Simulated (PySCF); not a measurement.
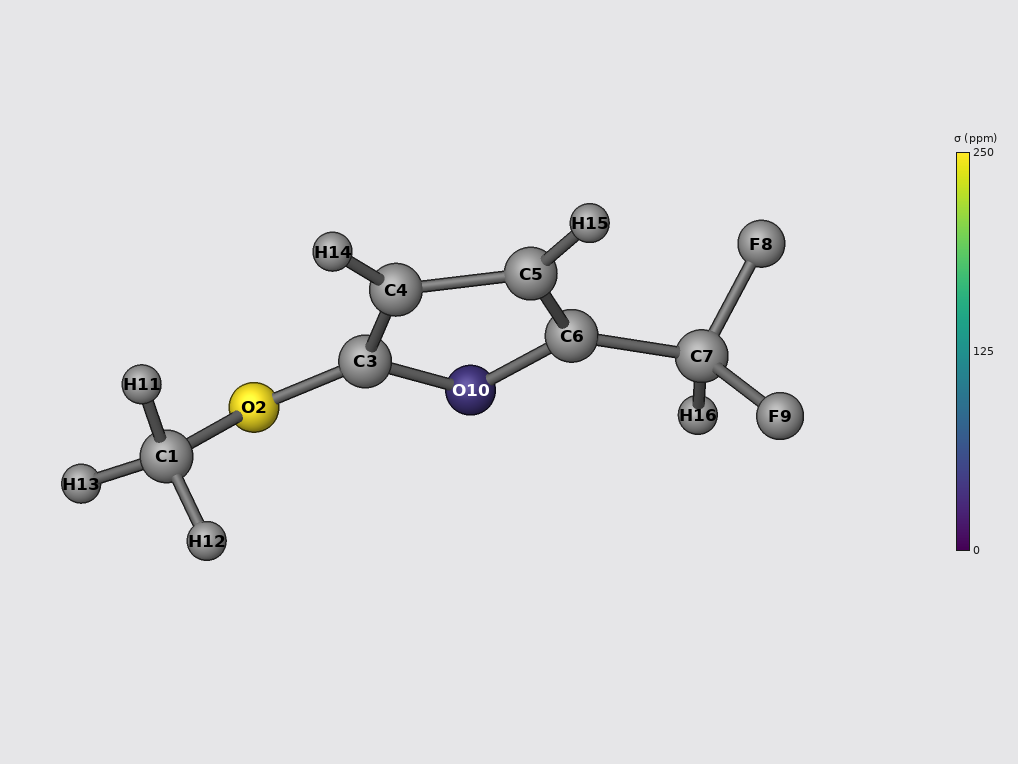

Atoms are coloured by their isotropic NMR shieldings (O only, the others grey). Geometry: an image of a reaction path computed with GFN2-xTB, not a minimum. Properties computed with GIAO PBE0/pcSseg-1 NMR shielding, non-relativistic, gas phase (PySCF 2.14.0).

List the isotropic NMR shieldings of the O atoms.

```
atom  σ (ppm)
  O2    249.6
 O10     40.5
```

Run time: the PBE0/pcSseg-1 NMR shielding run behind this (16 atoms in its input) took 47 s on one thread of Arm Neoverse N1, with a peak memory of 0.86 GiB. The host was shared, so the time is rough.
